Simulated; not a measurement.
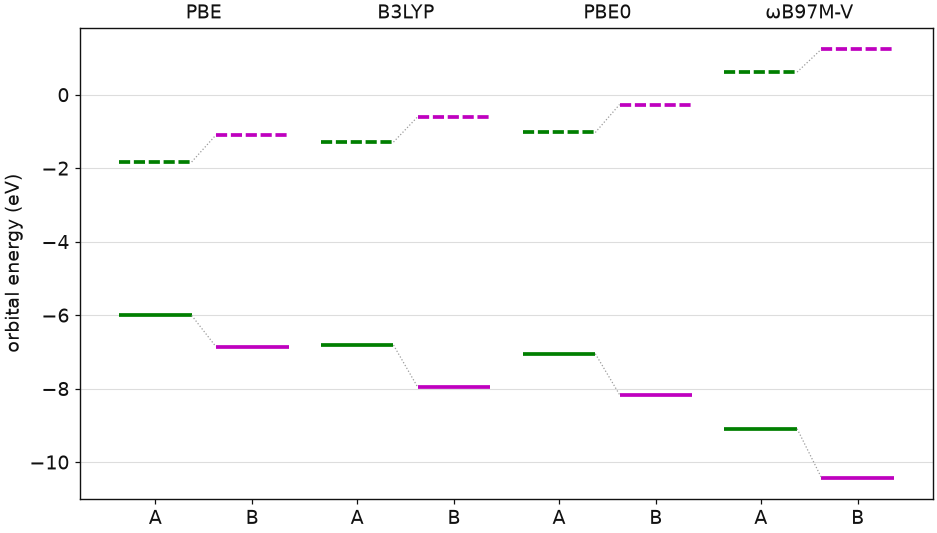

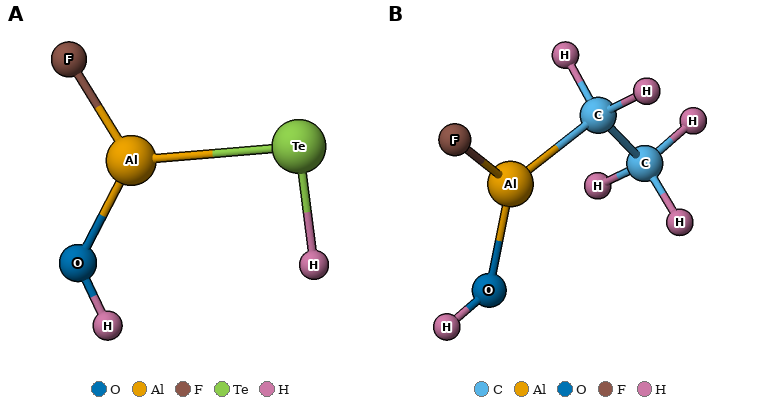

One change: A, AlH₂TeOF (SMILES [OH][Al]([F])[TeH]), becomes B, C₂H₆AlFO (SMILES C[CH2][Al]([OH])[F]). TeH on Al is replaced by C₂H₅. HOMO (solid) and LUMO (dashed) computed in def2-TZVPP at PBE0-D4/def2-TZVP geometries, both minima by their frequencies, gas phase. Empty levels above zero depend strongly on the basis.

> What does the change do to HOMO and LUMO?

PBE: the HOMO falls by 0.85 eV, the LUMO rises by 0.73 eV, and the separation goes from 4.18 to 5.76 eV. B3LYP: the HOMO falls by 1.15 eV, the LUMO rises by 0.69 eV, and the separation goes from 5.53 to 7.36 eV. PBE0: the HOMO falls by 1.11 eV, the LUMO rises by 0.76 eV, and the separation goes from 6.02 to 7.90 eV. ωB97M-V: the HOMO falls by 1.33 eV, the LUMO rises by 0.62 eV, and the separation goes from 9.71 to 11.66 eV.

> Do the functionals agree on the effect?

They agree on the direction for both levels; the HOMO shift lies between −1.33 and −0.85 eV and the LUMO shift between 0.62 and 0.76 eV, while the separations themselves differ by up to 5.9 eV between functionals.

Caveats: core potentials past krypton; spin-orbit coupling is left out, and with Te it can shift these values; one conformer of each flexible molecule.
